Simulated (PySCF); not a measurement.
Geometry relaxation, with input and output: C₄H₉Si (charge +1)

System: C₄H₉Si, charge +1.
Method: PBE0-D3(BJ)/def2-SVP geometry optimisation, gas phase (PySCF 2.14.0).

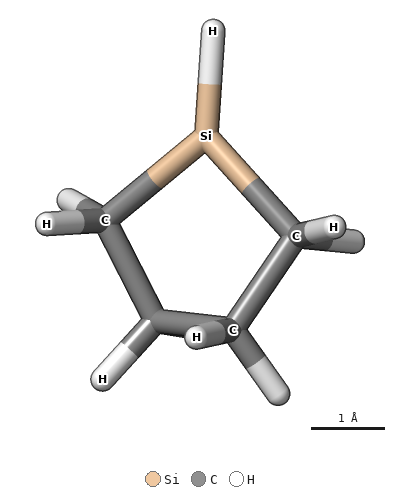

Figure 1. The starting structure (stick view, seen at a tilt).

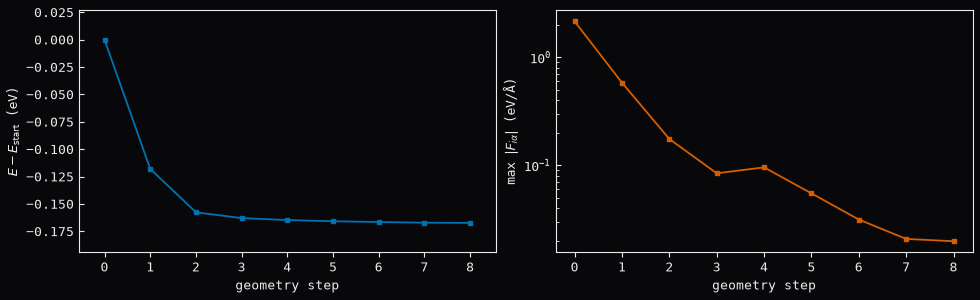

Figure 2. Progress of the relaxation, step by step (steps are counted from 0).

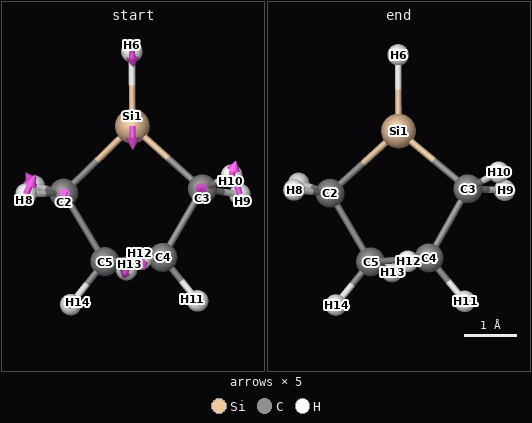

Figure 3. Before (left) and after (right) the relaxation, at one scale (ball-and-stick view, seen at a tilt). The pink arrows give the displacements, magnified 5 times. After 8 geometry steps the energy has fallen by 0.167 eV. Largest force component: 2.2 eV/Å at the start, 0.02 eV/Å at the end. The largest move after the best rigid fit is that of Si1, 0.094 Å. By element the largest moves are Si 0.094 Å, H 0.085 Å, C 0.047 Å. Distances before and after: Si1–C2 1.890 → 1.833 Å, Si1–H6 1.451 → 1.484 Å, C2–H8 1.094 → 1.113 Å, C2–H7 1.090 → 1.101 Å. Among the angles that change: Si1–C3–H9 110.6° → 105.3°, C4–C3–H10 111.4° → 116.2°, C2–Si1–C3 96.3° → 100.8°. (Atoms are counted from 1 in the order of the input.)

The input that produced these results follows, with the program's output.

**Input file**
```
{"job": {"xc": "PBE0", "basis": "def2-SVP", "d3": "d3bj", "grid": 1, "kind": "geom"}, "charge": 1, "multiplicity": 1}
Si    -0.891932     0.681623    -0.313841
C     -0.439947    -0.394701     1.172086
C      0.877603     1.173801    -0.757327
C      1.692740     0.731173     0.484868
C      1.094875    -0.565723     1.034636
H     -2.168083     1.013544    -0.918741
H     -0.944325    -1.360146     1.222231
H     -0.674269     0.119251     2.108651
H      1.219944     0.626502    -1.640180
H      1.030166     2.230537    -0.978013
H      2.738754     0.591000     0.219389
H      1.644252     1.508113     1.248149
H      1.310558    -1.386088     0.349595
H      1.533939    -0.814705     1.998604
```

The first line tells a small driver script what to run in PySCF; the rest is the geometry in Å.

Launch command:
```bash
OMP_NUM_THREADS=1 python <driver script> task.json out
```

**Output**
```
step   0  E = -446.53079400  max force = 0.041978
step   1  E = -446.53512778  max force = 0.011361
step   2  E = -446.53658524  max force = 0.003423
step   3  E = -446.53677951  max force = 0.001648
step   4  E = -446.53684504  max force = 0.001868
step   5  E = -446.53688420  max force = 0.001074
step   6  E = -446.53691208  max force = 0.000614
step   7  E = -446.53693239  max force = 0.000407
step   8  E = -446.53694085  max force = 0.000387
optimisation converged
```

**Trajectory as extended XYZ (Å, eV, eV/Å), 9 frames, from step=0 to step=8**
```
14
Properties=species:S:1:pos:R:3:forces:R:3 step=0 energy=-12150.72180
Si   -0.8919    0.6816   -0.3138    2.1586  -0.5723   1.0024
C    -0.4400   -0.3947    1.1721    0.2820  -0.0370  -0.7677
C     0.8776    1.1738   -0.7573   -0.3986   0.0662   0.7262
C     1.6927    0.7312    0.4849   -0.6710  -0.3990  -0.2608
C     1.0949   -0.5657    1.0346   -0.3987   0.6784  -0.2472
H    -2.1681    1.0135   -0.9187   -0.5821   0.1526  -0.2696
H    -0.9443   -1.3601    1.2222   -0.4690  -0.2577   0.0113
H    -0.6743    0.1192    2.1086   -0.2939   0.3654   0.3160
H     1.2199    0.6265   -1.6402   -0.0801  -0.2689  -0.4958
H     1.0302    2.2305   -0.9780   -0.1408   0.4213  -0.3002
H     2.7388    0.5910    0.2194    0.3722   0.0434  -0.1201
H     1.6442    1.5081    1.2482    0.0393   0.3171   0.2621
H     1.3106   -1.3861    0.3496    0.0795  -0.3451  -0.2037
H     1.5339   -0.8147    1.9986    0.1027  -0.1645   0.3470
14
Properties=species:S:1:pos:R:3:forces:R:3 step=1 energy=-12150.83973
Si   -0.6168    0.4627   -0.6263   -0.4285   0.3700   0.5842
C    -0.5718   -0.4018    1.0030    0.2255  -0.0809  -0.0532
C     1.0778    1.1745   -0.7124   -0.1111  -0.2494  -0.1043
C     1.6353    0.7821    0.6778    0.2133   0.0789  -0.0641
C     0.9628   -0.5001    1.1829    0.0851  -0.2213   0.0306
H    -1.8119    0.6404   -1.4899    0.1269  -0.0429  -0.1698
H    -1.1202   -1.3556    1.0855    0.0489   0.0406  -0.0925
H    -1.0170    0.2559    1.7847   -0.0248   0.0917  -0.2476
H     1.6079    0.6545   -1.5404    0.0477   0.0325   0.0667
H     1.1289    2.2482   -0.9636   -0.0735  -0.0414  -0.0301
H     2.7269    0.6559    0.6063   -0.0623  -0.0181   0.0836
H     1.4616    1.6059    1.3901   -0.0504  -0.0093  -0.0466
H     1.3262   -1.3649    0.5978    0.0558   0.0387   0.0736
H     1.2322   -0.6996    2.2311   -0.0527   0.0110  -0.0305
14
Properties=species:S:1:pos:R:3:forces:R:3 step=2 energy=-12150.87939
Si   -0.6444    0.5027   -0.5950   -0.0992   0.0161   0.1496
C    -0.5591   -0.4072    0.9938    0.1760  -0.1596   0.0250
C     1.0668    1.1569   -0.7104   -0.0086  -0.0007  -0.0376
C     1.6391    0.7844    0.6803    0.0583   0.0364  -0.0578
C     0.9759   -0.5020    1.1900   -0.0462  -0.0417  -0.0552
H    -1.8157    0.6778   -1.4905    0.0597   0.0224  -0.0498
H    -1.1037   -1.3627    1.0524   -0.0282   0.0122  -0.0278
H    -1.0205    0.2489    1.7626   -0.0256   0.0508  -0.0054
H     1.5891    0.6199   -1.5307   -0.0346  -0.0099   0.0013
H     1.1205    2.2241   -0.9830    0.0478   0.0096  -0.0086
H     2.7297    0.6594    0.6204   -0.0021   0.0355   0.0026
H     1.4541    1.6156    1.3797   -0.0277  -0.0151   0.0196
H     1.3603   -1.3629    0.6154   -0.0294   0.0031   0.0292
H     1.2299   -0.6970    2.2416   -0.0401   0.0408   0.0149
14
Properties=species:S:1:pos:R:3:forces:R:3 step=3 energy=-12150.88468
Si   -0.6503    0.5140   -0.5789   -0.0203  -0.0450  -0.0281
C    -0.5535   -0.4181    0.9940    0.0516  -0.0316   0.0166
C     1.0644    1.1532   -0.7135   -0.0301   0.0847   0.0248
C     1.6398    0.7867    0.6767    0.0071  -0.0209  -0.0227
C     0.9786   -0.5021    1.1919    0.0131  -0.0112  -0.0281
H    -1.8079    0.6992   -1.4884    0.0071   0.0267  -0.0118
H    -1.1003   -1.3727    1.0429   -0.0122   0.0073  -0.0102
H    -1.0205    0.2383    1.7607   -0.0165   0.0056   0.0237
H     1.5748    0.6069   -1.5344   -0.0338  -0.0386  -0.0076
H     1.1284    2.2187   -0.9921    0.0462  -0.0071  -0.0044
H     2.7309    0.6689    0.6197    0.0068   0.0184   0.0046
H     1.4474    1.6179    1.3743   -0.0138  -0.0116   0.0193
H     1.3664   -1.3661    0.6266   -0.0043  -0.0103   0.0129
H     1.2236   -0.6866    2.2473   -0.0009   0.0335   0.0110
14
Properties=species:S:1:pos:R:3:forces:R:3 step=4 energy=-12150.88646
Si   -0.6551    0.5179   -0.5750    0.0310  -0.0394  -0.0369
C    -0.5493   -0.4237    0.9937   -0.0154   0.0221  -0.0005
C     1.0608    1.1525   -0.7144   -0.0246   0.0961   0.0489
C     1.6397    0.7870    0.6744   -0.0096  -0.0219  -0.0168
C     0.9822   -0.5025    1.1928    0.0107  -0.0055  -0.0142
H    -1.8064    0.7142   -1.4904   -0.0098   0.0119   0.0111
H    -1.0978   -1.3774    1.0383    0.0012  -0.0037   0.0014
H    -1.0196    0.2319    1.7607   -0.0025  -0.0169   0.0114
H     1.5599    0.5967   -1.5361   -0.0161  -0.0409  -0.0057
H     1.1366    2.2162   -0.9966    0.0306  -0.0150  -0.0119
H     2.7314    0.6749    0.6191    0.0054   0.0115  -0.0021
H     1.4422    1.6157    1.3739   -0.0044  -0.0026   0.0042
H     1.3729   -1.3699    0.6354    0.0014  -0.0091   0.0067
H     1.2244   -0.6755    2.2509    0.0021   0.0134   0.0042
14
Properties=species:S:1:pos:R:3:forces:R:3 step=5 energy=-12150.88753
Si   -0.6576    0.5207   -0.5720    0.0326  -0.0100  -0.0325
C    -0.5467   -0.4281    0.9931   -0.0394   0.0387  -0.0153
C     1.0579    1.1542   -0.7147   -0.0166   0.0552   0.0363
C     1.6389    0.7883    0.6720   -0.0057  -0.0135   0.0042
C     0.9847   -0.5020    1.1931    0.0115   0.0024   0.0036
H    -1.8071    0.7258   -1.4878   -0.0164  -0.0016   0.0198
H    -1.0942   -1.3826    1.0344    0.0113  -0.0081   0.0027
H    -1.0202    0.2236    1.7621    0.0040  -0.0193   0.0009
H     1.5456    0.5844   -1.5347   -0.0045  -0.0284  -0.0003
H     1.1476    2.2145   -1.0041    0.0117  -0.0140  -0.0156
H     2.7313    0.6811    0.6168    0.0011   0.0031  -0.0023
H     1.4385    1.6156    1.3725    0.0018   0.0002  -0.0012
H     1.3782   -1.3725    0.6427    0.0045  -0.0017   0.0016
H     1.2250   -0.6651    2.2532    0.0041  -0.0031  -0.0022
14
Properties=species:S:1:pos:R:3:forces:R:3 step=6 energy=-12150.88829
Si   -0.6602    0.5247   -0.5697    0.0250   0.0095  -0.0150
C    -0.5449   -0.4307    0.9914   -0.0316   0.0274  -0.0141
C     1.0555    1.1559   -0.7147   -0.0047   0.0109   0.0157
C     1.6383    0.7912    0.6710   -0.0023   0.0001   0.0118
C     0.9869   -0.4997    1.1935    0.0031   0.0059   0.0114
H    -1.8125    0.7346   -1.4810   -0.0139  -0.0067   0.0189
H    -1.0881   -1.3879    1.0286    0.0116  -0.0074   0.0004
H    -1.0222    0.2142    1.7637    0.0032  -0.0125  -0.0035
H     1.5323    0.5686   -1.5302    0.0031  -0.0116   0.0046
H     1.1593    2.2110   -1.0156   -0.0002  -0.0071  -0.0144
H     2.7311    0.6868    0.6151   -0.0014  -0.0008  -0.0035
H     1.4369    1.6180    1.3719    0.0021   0.0019  -0.0053
H     1.3838   -1.3715    0.6477    0.0035   0.0021  -0.0028
H     1.2258   -0.6571    2.2548    0.0024  -0.0115  -0.0041
14
Properties=species:S:1:pos:R:3:forces:R:3 step=7 energy=-12150.88884
Si   -0.6624    0.5298   -0.5666    0.0071   0.0119  -0.0027
C    -0.5436   -0.4324    0.9895   -0.0077   0.0103  -0.0018
C     1.0540    1.1564   -0.7152    0.0035  -0.0209  -0.0068
C     1.6376    0.7956    0.6709    0.0028   0.0075   0.0123
C     0.9886   -0.4961    1.1942   -0.0029   0.0054   0.0106
H    -1.8210    0.7415   -1.4695   -0.0073  -0.0029   0.0110
H    -1.0803   -1.3935    1.0212    0.0057  -0.0034  -0.0040
H    -1.0253    0.2036    1.7659   -0.0008  -0.0040  -0.0033
H     1.5214    0.5505   -1.5236    0.0056   0.0027   0.0063
H     1.1707    2.2054   -1.0306   -0.0057   0.0000  -0.0075
H     2.7304    0.6929    0.6139   -0.0018  -0.0015  -0.0012
H     1.4359    1.6235    1.3706   -0.0010   0.0011  -0.0045
H     1.3892   -1.3673    0.6501    0.0005   0.0035  -0.0047
H     1.2266   -0.6519    2.2559    0.0020  -0.0097  -0.0036
14
Properties=species:S:1:pos:R:3:forces:R:3 step=8 energy=-12150.88907
Si   -0.6636    0.5328   -0.5646   -0.0019   0.0018   0.0009
C    -0.5428   -0.4327    0.9889    0.0067   0.0023   0.0085
C     1.0539    1.1550   -0.7162    0.0060  -0.0199  -0.0148
C     1.6370    0.7988    0.6714    0.0029   0.0050   0.0044
C     0.9895   -0.4934    1.1947   -0.0042   0.0019   0.0044
H    -1.8274    0.7446   -1.4605   -0.0021   0.0033   0.0043
H    -1.0755   -1.3963    1.0166    0.0005  -0.0010  -0.0050
H    -1.0274    0.1978    1.7677   -0.0033  -0.0007  -0.0011
H     1.5183    0.5401   -1.5199    0.0039   0.0056   0.0052
H     1.1755    2.2006   -1.0402   -0.0044   0.0023  -0.0014
H     2.7299    0.6967    0.6140   -0.0007   0.0007   0.0012
H     1.4348    1.6281    1.3691   -0.0037   0.0003  -0.0020
H     1.3921   -1.3631    0.6495   -0.0017   0.0018  -0.0033
H     1.2276   -0.6509    2.2561    0.0019  -0.0034  -0.0014
```

**Results in brief**

- outcome: converged
- total energy: −446.536941 hartree
- point group: C2
- hardware: 1 CPU thread, shared host
- wall time: 47 s
- peak memory: 0.54 GiB

Hardware used: one thread of Arm Neoverse V1. The machine was shared with other jobs.
